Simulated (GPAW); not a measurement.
## Sn chain with one bond drawn out by 1.4 Å: current against bias, fitted and tested on a withheld row

System: Sn chain with one bond drawn out by 1.4 Å, 10 Sn in the cell. Cell as run: a = 9.000, b = 9.000, c = 28.900 Å, angles 90.0, 90.0, 90.0°, 10 atoms.

Method: GPAW LCAO, PAW setups; Landauer transmission from Green's functions with principal layers (ASE), zero bias; GPAW LCAO, PAW setups; Landauer transmission from Green's functions with principal layers (ASE), zero bias (GPAW 26.7.0). Settings shared by all rows: szp(dzp) basis, LDA, grid spacing 0.2 Å, smearing width 0.1 eV, energies (-2, 2, 0.05) eV, broadening 0.0001 eV, 1×1×3 SCF mesh, 14 k-points along the leads, period 8.25 Å, temperature 200 K, stretch 1.4 Å. The geometry was built from estimated bond lengths and not relaxed, so the numbers describe this model structure. Spin-orbit coupling is left out, which matters for the heavy atoms here. The currents use the zero-bias T(E) throughout, which holds only while the bias is small against the distance to the nearest feature.

Current through one cell, from the zero-bias transmission. not self-consistent under bias; the bias window is split evenly.

Results; the value marked ? is withheld:

| bias (V) | current (μA) |
| --- | --- |
| 0.1 | 6.13 |
| 0.2 | 12.20 |
| 0.5 | 29.42 |
| 1 | ? |
| 1.5 | 74.51 |
| 2 | 93.09 |

Choose a law, fit it, and give the withheld current (bias = 1 V).

**Law.** With a transmission fixed at zero bias and a window split evenly, the current is odd in the bias: the first term is the conductance and the next ones follow the change of the transmission across the window. In symbols, I = c1 V + c3 V³ + c5 V⁵, with current in μA.

**Fit.** Least squares on 5 rows gives c1 = 60.5988, c3 = -6.5856 and c5 = 0.76807.

| bias (V) | computed | fit | computed − fit |
| --- | --- | --- | --- |
| 0.1 | 6.13 | 6.053 | 0.077 |
| 0.2 | 12.20 | 12.067 | 0.133 |
| 0.5 | 29.42 | 29.500 | -0.080 |
| 1.5 | 74.51 | 74.504 | 0.006 |
| 2 | 93.09 | 93.091 | -0.001 |

In this fit the linear term is a conductance of 0.782 G₀ (G₀ = 77.48 μS).

**Prediction.** At bias = 1 V the law predicts 54.781 μA. The computed value is 53.96 μA, 0.821 below the prediction (1.5 % of it). The row lies between fitted rows, so this is an interpolation. The miss is 11 times the rms residual of the fit, 0.077.

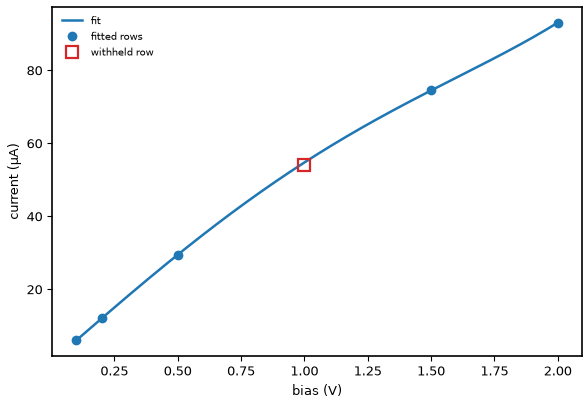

The rows, the fitted law and the withheld row.

Run time: 23 s on 2 threads of Intel Xeon 6975P-C (Granite Rapids), shared host (GPAW, transmission, LDA, LCAO, Sn, 10 atoms, k-mesh 1×1×3, basis szp(dzp), transverse mesh 1×1).

[Hosts, paths, dates, database ids (printed as entryN), source tags and the programs' standing remarks are cut or masked in the printed files.]
